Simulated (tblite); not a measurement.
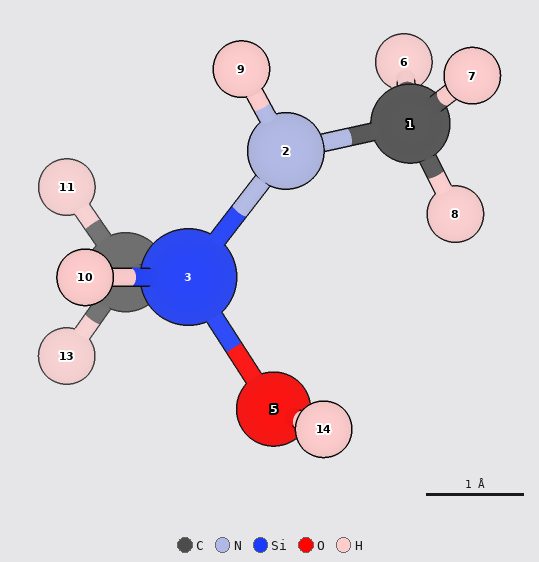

Figure 1. The structure (ball-and-stick view, seen at a tilt; atoms are numbered from 1 in the order of the input).

# Frequency calculation, with input and output: C2H9NOSi

C2H9NOSi, SMILES CN[SiH](C)O, computed with GFN2-xTB, R-SCC (tblite 0.8.0).

The geometry was optimised with GFN2-xTB.

### Output
```
E = -17.64421629 Eh, max gradient 2.47e-05 Eh/bohr
mode   frequency/cm^-1   IR/(km/mol)
   1          67.66          0.278
   2          85.93          0.364
   3         150.31          2.869
   4         173.06          1.759
   5         205.52          1.109
   6         237.70         33.562
   7         304.74         69.854
   8         381.00         77.712
   9         550.01         84.220
  10         641.93         94.380
  11         687.87         72.481
  12         703.14         68.620
  13         781.75         34.203
  14         802.35         20.755
  15         827.90        117.327
  16         864.62        320.168
  17         908.93        327.594
  18        1066.44         26.866
  19        1110.99          2.683
  20        1151.44         90.250
  21        1371.79         56.310
  22        1377.77         27.255
  23        1421.31          3.057
  24        1487.17          0.311
  25        1490.73          1.687
  26        1493.77          1.181
  27        1506.79          1.859
  28        2232.73        360.009
  29        2899.81         71.888
  30        2958.05         68.468
  31        3027.09         22.322
  32        3034.19         36.108
  33        3040.88         38.923
  34        3054.63         24.274
  35        3461.55          5.068
  36        3668.15         10.304
imaginary modes: 0, zero-point energy 0.112153 Eh = 294.4587 kJ/mol
```

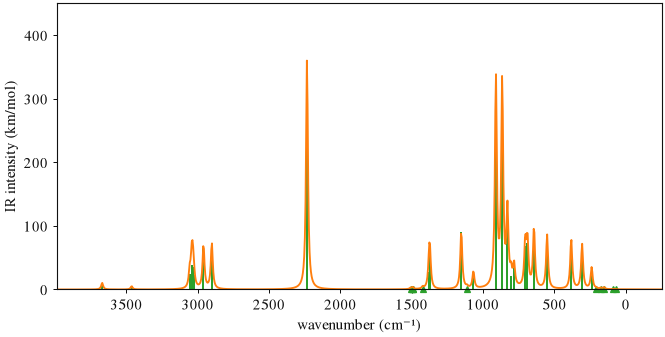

Figure 2. Harmonic infrared spectrum, unscaled: sticks (degenerate modes added up, dark ones marked on the axis) with a Lorentzian envelope of 16 cm⁻¹ full width, scaled to the tallest stick. 36 modes from 68 to 3668 cm⁻¹, none imaginary. The strongest line is at 2233 cm⁻¹ (360 km/mol).

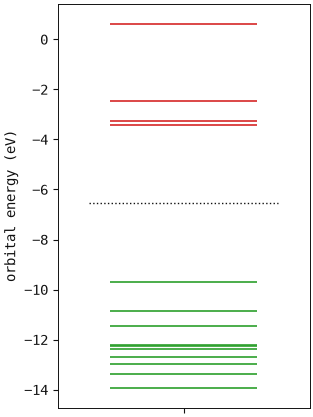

Figure 3. Orbital energies near the frontier; the dotted line parts filled from empty levels, and levels within 0.02 eV of each other stand side by side. Highest filled −9.70 eV, lowest empty −3.42 eV, 6.28 eV apart.

This output came from the following input.

### Input file (run.py)
```python
import json
import numpy as np
from tblite.interface import Calculator
from tblite.interface import symbols_to_numbers
from ase.data import atomic_masses

symbols = list(map(str, np.loadtxt("input.xyz", skiprows=2, usecols=0, dtype=str, ndmin=1)))
numbers = np.array(symbols_to_numbers(symbols))
positions = np.loadtxt("input.xyz", skiprows=2, usecols=(1, 2, 3), ndmin=2) / 0.52917721

tb = Calculator("GFN2-xTB", numbers, positions, charge=0, uhf=0)
tb.set("verbosity", 0)
tb.set("accuracy", 0.01)
sp = tb.singlepoint()
h = 0.005  # bohr
n = positions.size
H, D = np.zeros((n, n)), np.zeros((n, 3))
for a in range(n):
    g, d = [], []
    for sign in (1, -1):
        x = positions.ravel().copy()
        x[a] += sign * h
        tb.update(x.reshape(-1, 3))
        y = tb.singlepoint()
        g.append(y.get('gradient').ravel())
        d.append(y.get('dipole'))
    H[a], D[a] = (g[0] - g[1]) / (2 * h), (d[0] - d[1]) / (2 * h)
mass = np.repeat(atomic_masses[numbers], 3)
H = (H + H.T) / 2 / np.sqrt(np.outer(mass, mass))
# project out translations and rotations
com = positions - atomic_masses[numbers] @ positions / atomic_masses[numbers].sum()
T = [np.tile(v, len(numbers)) for v in np.eye(3)] + [np.cross(com, v).ravel() for v in np.eye(3)]
U, sv, _ = np.linalg.svd((np.array(T) * np.sqrt(mass)).T)
Q = U[:, (sv > 1e-3 * sv.max()).sum():]
w, V = np.linalg.eigh(Q.T @ H @ Q)
freq = np.sign(w) * np.sqrt(np.abs(w)) * 5140.487
inten = (((Q @ V).T / np.sqrt(mass)) @ D) ** 2
inten = inten.sum(axis=1) * 974.88
print(f"E = {sp.get('energy'):.8f} Eh, max gradient {np.abs(sp.get('gradient')).max():.2e} Eh/bohr")
print("mode   frequency/cm^-1   IR/(km/mol)")
for i, (v, s) in enumerate(zip(freq, inten), 1):
    print(f"{i:4d} {v:14.2f} {s:14.3f}")
zpe = freq[freq > 0].sum() / 2 / 219474.63
print(f"imaginary modes: {(freq < -10).sum()}, zero-point energy {zpe:.6f} Eh = {zpe * 2625.4996:.4f} kJ/mol")
out = {k: np.asarray(sp.get(k)).tolist() for k in ("energy", "gradient", "charges", "dipole", "orbital-energies", "orbital-occupations")}
out.update(symbols=symbols, positions=(positions * 0.529177210903).tolist(), frequencies=freq.tolist(), intensities=inten.tolist(), zpe=zpe)
json.dump(out, open("results.json", "w"))
```

### File input.xyz
```
14

C     -0.901681     1.710270     0.190876
N      0.393714     1.110048     0.422673
Si     0.850733    -0.435532    -0.205647
C     -0.125990    -1.946308     0.400237
O      0.571215    -0.437335    -1.810798
H     -1.654813     1.391283     0.920587
H     -0.822008     2.799402     0.233357
H     -1.247675     1.425186    -0.800300
H      0.750084     1.358207     1.332414
H      2.278038    -0.514334     0.113529
H     -0.037082    -2.065722     1.476089
H     -1.182497    -1.854868     0.163028
H      0.233756    -2.859022    -0.063095
H      0.881306     0.289626    -2.344351
```

Command:
```bash
python run.py
```

### Key numbers

```tsv
quantity	value
outcome	converged
total energy	−17.644216 hartree
basis functions	34
largest force	0.001 eV/Å
HOMO	−9.70 eV
LUMO	−3.42 eV
zero-point energy	0.112153 hartree
dipole moment	1.28 D
wavenumbers, lowest and highest	68 and 3668 cm⁻¹
hardware	1 thread of Intel Xeon @ 2.50GHz (Skylake/Cascade Lake), 189 GiB of memory available, shared host
wall time	2.1 s
peak memory	0.068 GiB
```
